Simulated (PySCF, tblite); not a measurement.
# C₇H₅N₃: excited states, part 2 of 2

tblite 0.8.0 and PySCF 2.14.0. Atoms count from 0.

## 7. Excited states: TDA CAM-B3LYP/jun-cc-pV(D+d)Z in chloroform

The job: settings as JSON, then the geometry in Å.

```
{"job": {"kind": "states", "xc": "CAM-B3LYP", "basis": "jun-cc-pV(D+d)Z", "tda": true, "soc": true, "nstates": 10, "ntriplets": 4, "nquad": 4, "solvent": "chloroform", "scf": {"aux": "def2-qzvpp-jkfit"}}, "charge": 0, "multiplicity": 1}
C      3.818963    -0.034155    -0.808362
C      2.649076    -0.414309    -0.357626
C      1.537522    -0.795624     0.080949
C      0.354715    -1.174840     0.533741
C     -0.824604    -0.350776     0.430309
N     -1.962685    -0.851213     0.928156
C     -3.017761    -0.074413     0.815295
N     -3.035780     1.129130     0.262555
C     -1.860863     1.534525    -0.198288
N     -0.737756     0.854265    -0.146248
H      3.949671     0.926717    -1.279301
H      4.688230    -0.667018    -0.725035
H      0.215685    -2.136213     1.008697
H     -3.954302    -0.452308     1.207968
H     -1.824525     2.514221    -0.659618
```

With the program's defaults for keys left out, this is: TDA CAM-B3LYP/jun-cc-pV(D+d)Z excited states, vertical, IEF-PCM chloroform (non-equilibrium response), spin-orbit mean-field couplings.

The log of the run:

```text
final grid: 138296 points
cycle   1  E = -433.6517647533  dE =  2.361e+00  |g| = 5.451e-01  |ddm| = 8.403e+00
cycle   2  E = -433.6588366566  dE = -7.072e-03  |g| = 5.873e-01  |ddm| = 2.106e+00
cycle   3  E = -433.7271024939  dE = -6.827e-02  |g| = 4.527e-02  |ddm| = 5.897e-01
cycle   4  E = -433.7275845755  dE = -4.821e-04  |g| = 3.097e-02  |ddm| = 1.511e-01
cycle   5  E = -433.7278146112  dE = -2.300e-04  |g| = 9.122e-03  |ddm| = 6.945e-02
cycle   6  E = -433.7278359024  dE = -2.129e-05  |g| = 3.294e-03  |ddm| = 1.885e-02
cycle   7  E = -433.7278396020  dE = -3.700e-06  |g| = 9.563e-04  |ddm| = 7.024e-03
cycle   8  E = -433.7278399339  dE = -3.320e-07  |g| = 4.205e-04  |ddm| = 3.691e-03
cycle   9  E = -433.7278399858  dE = -5.182e-08  |g| = 1.199e-04  |ddm| = 1.031e-03
cycle  10  E = -433.7278399930  dE = -7.253e-09  |g| = 2.948e-05  |ddm| = 5.359e-04
cycle  11  E = -433.7278399935  dE = -4.632e-10  |g| = 2.029e-05  |ddm| = 1.445e-04
converged SCF energy = -433.7278399935

Singlet excitations
state   eV       nm        f     d(h-e)  d(exc)  Lambda  PR(NTO)  |dmu|/D   mu/D   main configurations
  1   3.6447   340.2   0.00007   0.509   3.007   0.505   1.021    2.141    4.484   H-1->L 0.80, H-2->L 0.12
  2   4.2740   290.1   0.00060   1.079   3.312   0.489   1.039    4.619    2.280   H-2->L 0.75, H-1->L 0.13
  3   4.4579   278.1   1.28205   0.630   3.653   0.802   1.082    2.429    4.761   H->L 0.95
  4   4.6456   266.9   0.00857   1.899   3.664   0.413   1.017    6.765    4.426   H-3->L 0.81, H-3->L+2 0.11
  5   4.9933   248.3   0.01003   0.725   2.545   0.398   1.025                     H-2->L+1 0.58, H-1->L+1 0.39
  6   5.1120   242.5   0.00118   0.559   2.502   0.418   1.017                     H-3->L+1 0.91
  7   5.4473   227.6   0.02788   1.962   3.985   0.399   1.363                     H->L+1 0.78, H-5->L 0.10
  8   6.0320   205.5   0.00030   0.431   3.103   0.343   1.014                     H->L+7 0.62, H->L+4 0.10
  9   6.5103   190.4   0.00328   0.931   4.166   0.281   1.026                     H->L+3 0.88
 10   6.5218   190.1   0.04290   0.150   3.998   0.634   2.010                     H-4->L 0.32, H-5->L 0.27, H->L+1 0.15

Triplet excitations (Tamm-Dancoff)
state   eV     d(h-e)  d(exc)  Lambda  PR(NTO)   main configurations
  1   2.3110   0.100   3.205   0.803   1.060   H->L 0.92
  2   3.3269   0.495   2.960   0.503   1.020   H-1->L 0.78, H-2->L 0.14
  3   3.9909   0.988   3.182   0.484   1.060   H-2->L 0.71, H-1->L 0.12
  4   4.2051   1.523   3.380   0.410   1.248   H-3->L 0.68, H-3->L+2 0.12
S1 - T1 = 1.3338 eV

Spin-orbit couplings |<S|Hso|T>| (cm-1)
             T1       T2       T3       T4
S0        0.034   10.039   17.764    8.984
S1        1.711    0.087    3.143    2.737
S2        5.660    2.510    3.542   15.796
S3        0.013    2.363    6.809    2.727
S4        1.003    3.272   16.982    3.793
S5        0.269    0.383    2.255    2.298
S6        0.484    0.073    1.906    6.199
S7        0.063    0.623    1.744    1.118
S8        0.788    0.041    0.121    0.120
S9        1.107    0.061    0.091    0.105
S10       0.040    2.126    4.738    5.315
T1 sublevels (cm-1): 0.000 0.000 0.000   radiative rates (1/s): 5.99e-06 0.000613 0.00383
```

Run time: 38 s. Hardware: 1 thread of Intel Xeon 6975P-C, shared host; peak memory 1.1 GiB.

Key values:

```csv
quantity,value
S1 less T1,1.33 eV
```

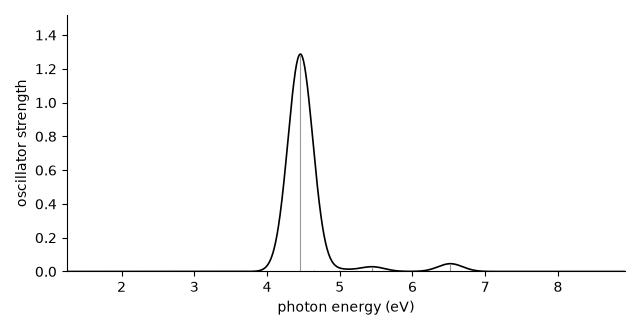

Absorption lines of the singlets. Lines are broadened to a width of 0.40 eV (Gaussian).

## 8. Excited states: TDA CAM-B3LYP/6-31+G*

The job, as its differences from that of step 7:

```diff
@@ -1,2 +1,2 @@
-{"job": {"kind": "states", "xc": "CAM-B3LYP", "basis": "jun-cc-pV(D+d)Z", "tda": true, "soc": true, "nstates": 10, "ntriplets": 4, "nquad": 4, "solvent": "chloroform", "scf": {"aux": "def2-qzvpp-jkfit"}}, "charge": 0, "multiplicity": 1}
+{"job": {"kind": "states", "xc": "CAM-B3LYP", "basis": "6-31+G*", "tda": true, "soc": true, "nstates": 8, "ntriplets": 4, "nquad": 4, "frozen_core": false, "scf": {"conv": 1e-08}}, "charge": 0, "multiplicity": 1}
 C      3.818963    -0.034155    -0.808362
```

Level: TDA CAM-B3LYP/6-31+G* excited states, vertical, gas phase, spin-orbit mean-field couplings.

The log of the run:

```text
final grid: 138296 points
cycle   1  E = -433.6081098159  dE =  2.344e+00  |g| = 5.586e-01  |ddm| = 7.624e+02
cycle   2  E = -433.6147252064  dE = -6.615e-03  |g| = 6.030e-01  |ddm| = 2.608e+00
cycle   3  E = -433.6872436556  dE = -7.252e-02  |g| = 5.006e-02  |ddm| = 1.159e+00
cycle   4  E = -433.6877057900  dE = -4.621e-04  |g| = 3.885e-02  |ddm| = 1.603e-01
cycle   5  E = -433.6880600622  dE = -3.543e-04  |g| = 1.297e-02  |ddm| = 8.186e-02
cycle   6  E = -433.6881023743  dE = -4.231e-05  |g| = 3.817e-03  |ddm| = 2.644e-02
cycle   7  E = -433.6881073552  dE = -4.981e-06  |g| = 1.362e-03  |ddm| = 7.778e-03
cycle   8  E = -433.6881079305  dE = -5.753e-07  |g| = 6.874e-04  |ddm| = 6.013e-03
cycle   9  E = -433.6881080636  dE = -1.331e-07  |g| = 1.439e-04  |ddm| = 1.792e-03
cycle  10  E = -433.6881080716  dE = -8.002e-09  |g| = 7.601e-05  |ddm| = 5.714e-04
converged SCF energy = -433.6881080716

Singlet excitations
state   eV       nm        f     d(h-e)  d(exc)  Lambda  PR(NTO)  |dmu|/D   mu/D   main configurations
  1   3.6695   337.9   0.00007   0.462   3.004   0.486   1.028    1.646    3.508   H-1->L 0.67, H-3->L 0.16, H-2->L 0.12
  2   4.1993   295.2   0.00055   1.057   3.305   0.480   1.048    3.901    2.039   H-2->L 0.45, H-1->L 0.25, H-3->L 0.20
  3   4.5476   272.6   0.00712   1.925   3.678   0.472   1.016    5.863    3.984   H-3->L 0.52, H-2->L 0.32
  4   4.7642   260.2   1.12822   0.672   3.678   0.799   1.114    2.018    3.875   H->L 0.92
  5   4.9395   251.0   0.00817   0.697   2.530   0.395   1.024                     H-1->L+1 0.56, H-2->L+1 0.35
  6   5.0344   246.3   0.00141   0.563   2.499   0.380   1.015                     H-3->L+1 0.56, H-2->L+1 0.37
  7   5.4965   225.6   0.02975   1.806   3.940   0.417   1.436                     H->L+1 0.75, H-5->L 0.11
  8   5.9897   207.0   0.00019   0.469   3.114   0.329   1.014                     H->L+6 0.46, H->L+5 0.16, H->L+4 0.15

Triplet excitations (Tamm-Dancoff)
state   eV     d(h-e)  d(exc)  Lambda  PR(NTO)   main configurations
  1   2.3091   0.096   3.196   0.809   1.062   H->L 0.91
  2   3.3522   0.460   2.954   0.485   1.027   H-1->L 0.64, H-3->L 0.17, H-2->L 0.14
  3   3.8950   0.998   3.169   0.477   1.068   H-2->L 0.56, H-1->L 0.21
  4   4.0900   1.569   3.387   0.458   1.186   H-3->L 0.57, H-2->L 0.09, H-3->L+2 0.08
S1 - T1 = 1.3604 eV

Spin-orbit couplings |<S|Hso|T>| (cm-1)
             T1       T2       T3       T4
S0        0.031    9.587   17.665   10.373
S1        2.004    0.103    3.529    3.022
S2        5.415    2.606    4.203   14.980
S3        1.049    3.715   15.953    4.517
S4        0.010    2.569    6.416    2.927
S5        0.266    0.450    1.941    2.776
S6        0.458    0.144    2.385    5.184
S7        0.061    0.744    1.786    1.035
S8        0.798    0.052    0.109    0.136
T1 sublevels (cm-1): 0.000 0.000 0.000   radiative rates (1/s): 2.81e-06 0.000776 0.00477
```

Wall time 33 s (1 thread of Intel Xeon 6975P-C, shared host); peak memory 1.1 GiB.

From this job:

```csv
quantity,value
S1 less T1,1.36 eV
```

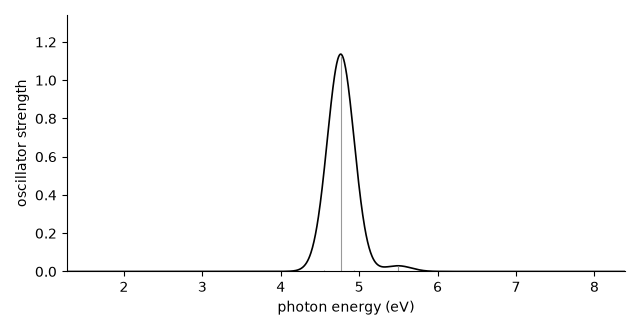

Absorption lines of the singlets. Lines are broadened to a width of 0.40 eV (Gaussian).

## 9. Excited states: TDA HSE06/def2-SVP

The job, as its differences from that of step 8:

```diff
@@ -1,2 +1,2 @@
-{"job": {"kind": "states", "xc": "CAM-B3LYP", "basis": "6-31+G*", "tda": true, "soc": true, "nstates": 8, "ntriplets": 4, "nquad": 4, "frozen_core": false, "scf": {"conv": 1e-08}}, "charge": 0, "multiplicity": 1}
+{"job": {"kind": "states", "xc": "HSE06", "basis": "def2-SVP", "tda": true, "soc": true, "nstates": 8, "ntriplets": 4, "nquad": 4, "scf": {"conv": 1e-11}}, "charge": 0, "multiplicity": 1}
 C      3.818963    -0.034155    -0.808362
```

With the program's defaults for keys left out, this is: TDA HSE06/def2-SVP excited states, vertical, gas phase, spin-orbit mean-field couplings.

The log of the run:

```text
final grid: 138296 points
cycle   1  E = -433.0682456635  dE =  1.924e+00  |g| = 4.840e-01  |ddm| = 4.855e+00
cycle   2  E = -433.0218622928  dE =  4.638e-02  |g| = 6.758e-01  |ddm| = 1.267e+00
cycle   3  E = -433.1219492477  dE = -1.001e-01  |g| = 8.849e-02  |ddm| = 6.963e-01
cycle   4  E = -433.1229814651  dE = -1.032e-03  |g| = 5.907e-02  |ddm| = 1.371e-01
cycle   5  E = -433.1238121303  dE = -8.307e-04  |g| = 2.397e-02  |ddm| = 7.701e-02
cycle   6  E = -433.1239707536  dE = -1.586e-04  |g| = 6.544e-03  |ddm| = 2.885e-02
cycle   7  E = -433.1239828956  dE = -1.214e-05  |g| = 2.465e-03  |ddm| = 8.567e-03
cycle   8  E = -433.1239845475  dE = -1.652e-06  |g| = 5.096e-04  |ddm| = 2.948e-03
cycle   9  E = -433.1239846037  dE = -5.617e-08  |g| = 1.931e-04  |ddm| = 6.742e-04
cycle  10  E = -433.1239846109  dE = -7.259e-09  |g| = 8.502e-05  |ddm| = 2.598e-04
cycle  11  E = -433.1239846126  dE = -1.660e-09  |g| = 2.572e-05  |ddm| = 1.104e-04
cycle  12  E = -433.1239846127  dE = -1.437e-10  |g| = 1.048e-05  |ddm| = 3.585e-05
cycle  13  E = -433.1239846128  dE = -1.285e-11  |g| = 6.868e-06  |ddm| = 1.507e-05
cycle  14  E = -433.1239846128  dE = -8.185e-12  |g| = 3.728e-06  |ddm| = 9.169e-06
cycle  15  E = -433.1239846128  dE = -5.912e-12  |g| = 6.606e-07  |ddm| = 4.281e-06
converged SCF energy = -433.1239846128

Singlet excitations
state   eV       nm        f     d(h-e)  d(exc)  Lambda  PR(NTO)  |dmu|/D   mu/D   main configurations
  1   3.4312   361.3   0.00007   0.581   3.511   0.436   1.027    1.716    0.178   H-1->L 0.86, H-3->L 0.12
  2   3.6863   336.3   0.00061   0.684   3.504   0.472   1.039    1.948    0.565   H-3->L 0.58, H-2->L 0.29, H-1->L 0.11
  3   3.8115   325.3   0.00394   2.669   4.314   0.443   1.013    6.834    5.022   H-2->L 0.68, H-3->L 0.28
  4   4.6313   267.7   0.00794   0.746   2.558   0.476   1.009    1.863    3.651   H-1->L+1 0.91
  5   4.7348   261.9   0.00033   0.556   2.458   0.410   1.009                     H-2->L+1 0.93
  6   4.7750   259.7   0.97249   1.369   3.985   0.779   1.112                     H->L 0.82, H->L+1 0.09
  7   5.0052   247.7   0.15999   2.620   4.391   0.411   1.207                     H->L+1 0.81
  8   5.7079   217.2   0.00017   4.168   4.834   0.264   1.002                     H-3->L+1 0.90

Triplet excitations (Tamm-Dancoff)
state   eV     d(h-e)  d(exc)  Lambda  PR(NTO)   main configurations
  1   2.2435   0.109   3.341   0.835   1.041   H->L 0.95
  2   3.1434   0.132   3.323   0.446   1.058   H-1->L 0.72, H-3->L 0.24
  3   3.3495   1.544   3.636   0.433   1.092   H-2->L 0.67, H-3->L 0.14, H-1->L 0.10
  4   3.4599   1.679   3.771   0.474   1.095   H-3->L 0.58, H-2->L 0.20, H-1->L 0.13
S1 - T1 = 1.1877 eV

Spin-orbit couplings |<S|Hso|T>| (cm-1)
             T1       T2       T3       T4
S0        0.034    9.149   14.643   13.849
S1        4.848    0.458   10.606    6.682
S2        3.942    5.655    4.783   10.876
S3        2.024    9.289   11.447    6.797
S4        0.267    1.246    0.910    1.850
S5        0.331    0.348    2.807    2.339
S6        0.026    4.447    3.992    3.863
S7        0.066    1.662    1.081    1.601
S8        0.174    0.147    0.113    0.253
T1 sublevels (cm-1): 0.000 0.000 0.001   radiative rates (1/s): 4.52e-06 0.000126 0.00657
```

Run time: 32 s. Hardware: 1 thread of Intel Xeon 6975P-C, shared host; peak memory 0.84 GiB.

From this job:

```csv
quantity,value
S1 less T1,1.19 eV
```

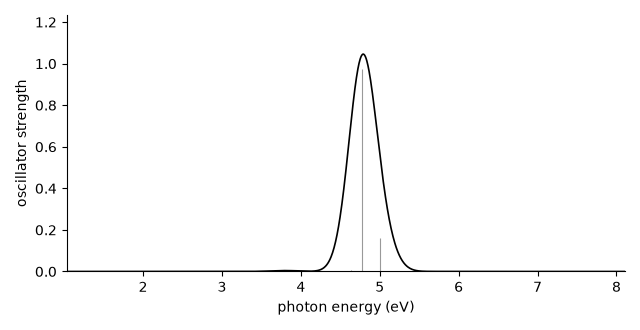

Absorption lines of the singlets. Lines are broadened to a width of 0.40 eV (Gaussian).

## 10. Excited states: TDA B3LYP/def2-SVP

The job, as its differences from that of step 9:

```diff
@@ -1,2 +1,2 @@
-{"job": {"kind": "states", "xc": "HSE06", "basis": "def2-SVP", "tda": true, "soc": true, "nstates": 8, "ntriplets": 4, "nquad": 4, "scf": {"conv": 1e-11}}, "charge": 0, "multiplicity": 1}
+{"job": {"kind": "states", "xc": "B3LYP", "basis": "def2-SVP", "tda": true, "soc": true, "nstates": 8, "ntriplets": 4, "nquad": 4, "scf": {"guess": "1e", "max_cycle": 96}}, "charge": 0, "multiplicity": 1}
 C      3.818963    -0.034155    -0.808362
```

Method: TDA B3LYP/def2-SVP excited states, vertical, gas phase, spin-orbit mean-field couplings.

The log of the run:

```text
final grid: 138296 points
cycle   1  E = -34.5527341221  dE =  2.838e+02  |g| = 2.081e+01  |ddm| = 1.726e+02
cycle   2  E = -143.8992867449  dE = -1.093e+02  |g| = 1.461e+01  |ddm| = 1.814e+02
cycle   3  E = -216.1355828512  dE = -7.224e+01  |g| = 1.822e+01  |ddm| = 2.310e+02
cycle   4  E = -383.7861968203  dE = -1.677e+02  |g| = 6.715e+00  |ddm| = 2.434e+02
cycle   5  E = -230.8770475599  dE =  1.529e+02  |g| = 1.537e+01  |ddm| = 9.652e+01
cycle   6  E = -295.5695480627  dE = -6.469e+01  |g| = 1.343e+01  |ddm| = 3.707e+01
cycle   7  E = -316.2928492968  dE = -2.072e+01  |g| = 1.328e+01  |ddm| = 1.450e+01
cycle   8  E = -318.0107673026  dE = -1.718e+00  |g| = 1.309e+01  |ddm| = 2.639e+00
cycle   9  E = -320.7876683754  dE = -2.777e+00  |g| = 1.247e+01  |ddm| = 4.412e+00
cycle  10  E = -279.3846803153  dE =  4.140e+01  |g| = 1.319e+01  |ddm| = 5.322e+01
cycle  11  E = -412.9999325029  dE = -1.336e+02  |g| = 7.769e+00  |ddm| = 6.019e+01
cycle  12  E = -420.9711315109  dE = -7.971e+00  |g| = 5.006e+00  |ddm| = 1.089e+01
cycle  13  E = -331.9981450205  dE =  8.897e+01  |g| = 1.074e+01  |ddm| = 5.397e+01
cycle  14  E = -415.3380145330  dE = -8.334e+01  |g| = 4.827e+00  |ddm| = 5.529e+01
cycle  15  E = -430.2834925330  dE = -1.495e+01  |g| = 2.702e+00  |ddm| = 2.463e+01
cycle  16  E = -433.0597503714  dE = -2.776e+00  |g| = 1.473e+00  |ddm| = 3.904e+00
cycle  17  E = -433.3611062149  dE = -3.014e-01  |g| = 8.626e-01  |ddm| = 2.267e+00
cycle  18  E = -433.5162401847  dE = -1.551e-01  |g| = 4.995e-01  |ddm| = 1.205e+00
cycle  19  E = -433.5783467989  dE = -6.211e-02  |g| = 1.741e-01  |ddm| = 5.335e-01
cycle  20  E = -433.5872458492  dE = -8.899e-03  |g| = 1.119e-01  |ddm| = 2.289e-01
cycle  21  E = -433.5891998191  dE = -1.954e-03  |g| = 6.742e-02  |ddm| = 1.706e-01
cycle  22  E = -433.5905890945  dE = -1.389e-03  |g| = 1.803e-02  |ddm| = 8.242e-02
cycle  23  E = -433.5906666820  dE = -7.759e-05  |g| = 6.207e-03  |ddm| = 2.237e-02
cycle  24  E = -433.5906743960  dE = -7.714e-06  |g| = 2.301e-03  |ddm| = 7.133e-03
cycle  25  E = -433.5906756374  dE = -1.241e-06  |g| = 7.497e-04  |ddm| = 2.940e-03
cycle  26  E = -433.5906757630  dE = -1.257e-07  |g| = 2.240e-04  |ddm| = 8.240e-04
cycle  27  E = -433.5906757757  dE = -1.263e-08  |g| = 5.903e-05  |ddm| = 3.227e-04
cycle  28  E = -433.5906757763  dE = -6.462e-10  |g| = 3.556e-05  |ddm| = 1.081e-04
cycle  29  E = -433.5906757766  dE = -2.849e-10  |g| = 1.380e-05  |ddm| = 3.976e-05
converged SCF energy = -433.5906757766

Singlet excitations
state   eV       nm        f     d(h-e)  d(exc)  Lambda  PR(NTO)  |dmu|/D   mu/D   main configurations
  1   3.3749   367.4   0.00010   0.842   3.570   0.424   1.022    2.468    0.688   H-1->L 0.90, H-3->L 0.08
  2   3.6381   340.8   0.00060   0.470   3.476   0.470   1.035    1.284    0.713   H-3->L 0.65, H-2->L 0.26
  3   3.7448   331.1   0.00362   2.637   4.312   0.426   1.013    6.671    4.896   H-2->L 0.71, H-3->L 0.24
  4   4.5581   272.0   0.00768   0.748   2.565   0.482   1.007    1.820    3.578   H-1->L+1 0.92
  5   4.6418   267.1   0.00042   0.579   2.464   0.414   1.008                     H-2->L+1 0.94
  6   4.7292   262.2   0.87381   1.546   4.043   0.749   1.106                     H->L 0.76, H->L+1 0.15
  7   4.9109   252.5   0.24595   2.510   4.353   0.443   1.190                     H->L+1 0.75, H->L 0.13
  8   5.5882   221.9   0.00017   4.159   4.821   0.242   1.002                     H-3->L+1 0.93

Triplet excitations (Tamm-Dancoff)
state   eV     d(h-e)  d(exc)  Lambda  PR(NTO)   main configurations
  1   2.3021   0.125   3.373   0.838   1.035   H->L 0.95
  2   3.1291   0.424   3.400   0.433   1.057   H-1->L 0.80, H-3->L 0.17
  3   3.3280   1.479   3.670   0.425   1.096   H-2->L 0.67, H-3->L 0.20
  4   3.4318   1.518   3.755   0.466   1.092   H-3->L 0.60, H-2->L 0.23, H-1->L 0.11
S1 - T1 = 1.0728 eV

Spin-orbit couplings |<S|Hso|T>| (cm-1)
             T1       T2       T3       T4
S0        0.035    9.705   14.186   13.370
S1        5.430    0.126   11.484    7.350
S2        3.509    6.049    4.411    9.830
S3        2.087   10.860   10.102    6.254
S4        0.197    1.141    0.512    1.502
S5        0.373    0.449    2.366    1.940
S6        0.033    4.963    3.297    3.621
S7        0.064    2.369    1.268    1.818
S8        0.158    0.134    0.142    0.217
T1 sublevels (cm-1): 0.000 0.000 0.001   radiative rates (1/s): 5.52e-06 6.85e-05 0.00925
```

Run time: 27 s. Hardware: 1 thread of Intel Xeon 6975P-C, shared host; peak memory 0.83 GiB.

Despite a poor start guess, the SCF converged in 29 cycles.

In short:

```csv
quantity,value
S1 less T1,1.07 eV
```

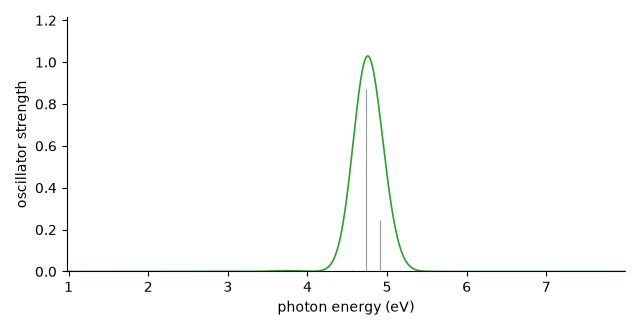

Absorption lines of the singlets. Lines are broadened to a width of 0.40 eV (Gaussian).

## 11. Results

What follows sums up all 2 parts.

| quantity | value |
| --- | --- |
| strongest single infrared mode (GFN2-xTB) | 1562 cm⁻¹, 549 km/mol |
| zero-point energy (GFN2-xTB) | 64.2 kcal/mol |
| S1 less T1 (step 4, TDA CAM-B3LYP/def2-SVP) | 1.36 eV |
| surface potential, least and greatest | -1.47 V and 1.07 V |
| S1 less T1 (step 6, TDA CAM-B3LYP/6-31G*) | 1.40 eV |
| S1 less T1 (step 7, TDA CAM-B3LYP/jun-cc-pV(D+d)Z in chloroform) | 1.33 eV |
| S1 less T1 (step 8, TDA CAM-B3LYP/6-31+G*) | 1.36 eV |
| S1 less T1 (step 9, TDA HSE06/def2-SVP) | 1.19 eV |
| S1 less T1 (step 10, TDA B3LYP/def2-SVP) | 1.07 eV |

No mode is imaginary among the 39: a minimum at this level. The strongest single mode, at 1562 cm⁻¹, is carried by C8, C6, N9, N5. Unscaled tight-binding wavenumbers are off by several per cent, some by more. Its intensities can rank the bands wrongly. In step 4, the number of triplets below S1 is 2, and the largest singlet-triplet spin-orbit coupling is S0–T3, 18.45 cm⁻¹. By nearest atom (CAM-B3LYP/def2-SVP), the HOMO sits on C0, C3 about 23 % each; C2 14 % and the LUMO on C0, C2 about 17 % each; C3, C4 about 12 % each. In step 6, the number of triplets below S1 is 2, and the largest singlet-triplet spin-orbit coupling is S0–T3, 17.98 cm⁻¹. In step 7, the number of triplets below S1 is 2, and the largest singlet-triplet spin-orbit coupling is S0–T3, 17.76 cm⁻¹. In step 8, the number of triplets below S1 is 2, and the largest singlet-triplet spin-orbit coupling is S0–T3, 17.66 cm⁻¹. In step 9, the number of triplets below S1 is 3, and the largest singlet-triplet spin-orbit coupling is S0–T3, 14.64 cm⁻¹. In step 10, the number of triplets below S1 is 3, and the largest singlet-triplet spin-orbit coupling is S0–T3, 14.19 cm⁻¹.
